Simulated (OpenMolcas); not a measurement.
**A workflow on CHBrClF (bromochlorofluoromethane)**

Wanted: a single-point energy (HF/cc-pVDZ), then a single-point energy (CASSCF(10,10)/cc-pVDZ), then a single-point energy (CASPT2(10,10)/cc-pVDZ) of CHBrClF (bromochlorofluoromethane). 

The calculation is run with OpenMolcas 26.06.

## Step 1: Starting point

CHBrClF: 5 atoms, total charge 0, spin state singlet. As SMILES, `FC(Cl)Br`. The coordinates come from a PBE0-D4/def2-TZVP relaxation.

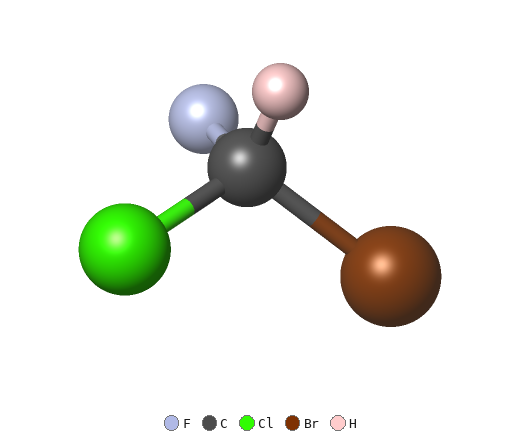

Viewed from a chosen angle; fluorine light blue, carbon dark grey, chlorine green, bromine brown, hydrogen pink.

## Step 2: The energy at HF/cc-pVDZ (RICD fitting) (run 1)

Input file step1.input:

```
&GATEWAY
Coord
5
angstrom
F       -0.468900       0.166900       1.292700
C        0.049600       0.103800       0.059700
Cl       1.396100      -1.018300       0.038800
Br      -1.333700      -0.411000      -1.190000
H        0.406800       1.084900      -0.242500
Basis
cc-pVDZ
Group
NoSym
RICD
&SEWARD
&SCF
PrOrbitals
1 1
```

The run is started by

```
$ export MOLCAS_MEM=1860
$ pymolcas step1.input > step1.log
```

Standard output:

```text
--- Start Module: gateway ---
[...]
--- Stop Module: gateway /rc=_RC_ALL_IS_WELL_ ---
--- Start Module: seward ---
[...]
      Basis functions           78
--- Stop Module: seward /rc=_RC_ALL_IS_WELL_ ---
--- Start Module: scf ---
[...]
       Convergence after  11 Iterations
[...]
::    Total SCF energy                              -3169.7595585688
[...]
      Total spin, S                                     0.0000000000
[...]
      Total electronic charge=   68.000000
      Total            charge=   -0.000000
[...]
      Dipole Moment (debye):
      Origin of the operator (angstrom)=   -0.4410   -0.4286   -0.4628
                   X=  5.5058E-01               Y=  1.1838E+00               Z= -6.8314E-01           Total=  1.4735E+00
      Quadrupole Moment (debye*angstrom):
[...]
--- Stop Module: scf /rc=_RC_ALL_IS_WELL_ ---
[...]
```

Wall time 2 s (1 thread of Intel Xeon 6975P-C (Granite Rapids), shared host); peak memory 0.077 GiB.

## Step 3: The energy at CASSCF(10,10)/cc-pVDZ (RICD fitting) (run 2)

Input file step2.input:

```
* CHBrClF CASSCF
>>> EXPORT MOLCAS_PRINT=2

&GATEWAY
  Coord
  5
  angstrom
  F       -0.468900       0.166900       1.292700
  C        0.049600       0.103800       0.059700
  Cl       1.396100      -1.018300       0.038800
  Br      -1.333700      -0.411000      -1.190000
  H        0.406800       1.084900      -0.242500
  Basis
  cc-pVDZ
  Group
  NoSym
  RICD

&SEWARD

&RASSCF
  FileOrb
  $CurrDir/step1.ScfOrb
  Spin
  1
  Nactel
  10 0 0
  Inactive
  29
  Ras2
  10
  OrbListing
  Nothing
  OrbAppear
  Compact
```

The run is started by

```
$ export MOLCAS_MEM=1860
$ pymolcas step2.input > step2.log
```

Standard output:

```text
--- Start Module: gateway ---
[...]
--- Stop Module: gateway /rc=_RC_ALL_IS_WELL_ ---
--- Start Module: seward ---
[...]
      Basis functions           78
--- Stop Module: seward /rc=_RC_ALL_IS_WELL_ ---
--- Start Module: rasscf ---
[...]
      Number of active orbitals                 10
[...]
      Spin quantum number                      0.0
[...]
      Active orbitals                           10
[...]
      Number of CSFs                         19404
[...]
      Number of root(s) required                 1
[...]
      Convergence after 45 iterations
[...]
      printout of CI-coefficients larger than  0.05 for root  1
      energy=   -3169.848810
      conf/sym  1111111111     Coeff  Weight
             1  2222200000  -0.97205 0.94489
           162  2202220000   0.11127 0.01238
           242  0222200200   0.09513 0.00905
           259  222uu0d00d   0.06343 0.00402
           295  22uu2d00d0  -0.05140 0.00264
      Natural orbitals and occupation numbers for root  1
      sym 1:   1.971726   1.996436   1.959781   1.975402   1.983974   0.043107   0.014002   0.027908   0.013610   0.014054
      ************************************************************************************************************************
      *                                                    Final results                                                     *
[...]
::    RASSCF root number  1 Total energy:  -3169.84881035
[...]
      Total electronic charge=   68.000000
      Total            charge=   -0.000000
[...]
      Dipole Moment (debye):
      Origin of the operator (angstrom)=   -0.4410   -0.4286   -0.4628
                   X=  5.4282E-01               Y=  1.0972E+00               Z= -7.8879E-01           Total=  1.4562E+00
      Quadrupole Moment (debye*angstrom):
[...]
--- Stop Module: rasscf /rc=_RC_ALL_IS_WELL_ ---
[...]
```

Wall time 13 s (1 thread of Intel Xeon 6975P-C (Granite Rapids), shared host); peak memory 0.077 GiB.

## Step 4: The energy at CASPT2(10,10)/cc-pVDZ (RICD fitting, ipea shift 0.25 Eh, pt2 variant SS) (run 3)

Input file step3.inp:

```
* CHBrClF CASPT2

&GATEWAY
 Coord
 5
 angstrom
 F       -0.468900       0.166900       1.292700
 C        0.049600       0.103800       0.059700
 Cl       1.396100      -1.018300       0.038800
 Br      -1.333700      -0.411000      -1.190000
 H        0.406800       1.084900      -0.242500
 Basis=cc-pVDZ
 Group=NoSym
 RICD

&SEWARD

&RASSCF
 FileOrb=$CurrDir/step2.RasOrb
 Spin=1
 Nactel=10 0 0
 Inactive=29
 Ras2=10
 OrbListing=Nothing
 OrbAppear=Compact

&CASPT2
 Imaginary=0.2
```

The run is started by

```
$ export MOLCAS_MEM=1860
$ pymolcas step3.inp > step3.log
```

Standard output:

```text
--- Start Module: gateway ---
[...]
--- Stop Module: gateway /rc=_RC_ALL_IS_WELL_ ---
[...]
      Basis functions           78
[...]
--- Start Module: rasscf ---
[...]
      Number of active orbitals                 10
[...]
      Spin quantum number                      0.0
[...]
      Active orbitals                           10
[...]
      Number of CSFs                         19404
[...]
      Number of root(s) required                 1
[...]
      Convergence after  6 iterations
[...]
      printout of CI-coefficients larger than  0.05 for root  1
      energy=   -3169.848810
      conf/sym  1111111111     Coeff  Weight
             1  2222200000   0.97206 0.94489
           162  2202220000  -0.11128 0.01238
           242  0222200200  -0.09513 0.00905
           259  222uu0d00d  -0.06342 0.00402
           295  22uu2d00d0   0.05140 0.00264
      Natural orbitals and occupation numbers for root  1
      sym 1:   1.971727   1.996436   1.959780   1.975402   1.983975   0.043107   0.014002   0.027907   0.013610   0.014054
      ************************************************************************************************************************
      *                                                    Final results                                                     *
[...]
::    RASSCF root number  1 Total energy:  -3169.84881035
[...]
      Total electronic charge=   68.000000
      Total            charge=   -0.000000
[...]
      Dipole Moment (debye):
      Origin of the operator (angstrom)=   -0.4410   -0.4286   -0.4628
                   X=  5.4285E-01               Y=  1.0972E+00               Z= -7.8877E-01           Total=  1.4562E+00
      Quadrupole Moment (debye*angstrom):
[...]
--- Stop Module: rasscf /rc=_RC_ALL_IS_WELL_ ---
[...]
--- Start Module: caspt2 ---
[...]
      E2 (Variational):          -0.4891824753
      Total energy:           -3170.3379928293
[...]
      Reference weight:           0.87326
[...]
::    CASPT2 Root  1     Total energy:  -3170.33799283
[...]
--- Stop Module: caspt2 /rc=_RC_ALL_IS_WELL_ ---
[...]
```

Run time: 9.9 s. Hardware: 1 thread of Intel Xeon 6975P-C (Granite Rapids), shared host; peak memory 0.077 GiB.

## Step 5: What came out

| quantity | value |
| --- | --- |
| run 1, HF/cc-pVDZ: total energy | -3169.75956 Eh |
| run 1, HF/cc-pVDZ: dipole moment | 1.47 D |
| run 1, HF/cc-pVDZ: HOMO energy | -11.64 eV |
| run 1, HF/cc-pVDZ: LUMO energy | 3.17 eV |
| run 1, HF/cc-pVDZ: HOMO–LUMO gap | 14.81 eV |
| run 2, CASSCF(10,10)/cc-pVDZ: total energy | -3169.84881 Eh |
| run 2, CASSCF(10,10)/cc-pVDZ: dipole moment (CASSCF density) | 1.46 D |
| run 3, CASPT2(10,10)/cc-pVDZ: total energy | -3170.33799 Eh |
| run 3, CASPT2(10,10)/cc-pVDZ: dipole moment (CASSCF density) | 1.46 D |

Mulliken charges (run 3, CASPT2(10,10)/cc-pVDZ) of the CASSCF density run from -0.26 on F1 to +0.25 on C2.
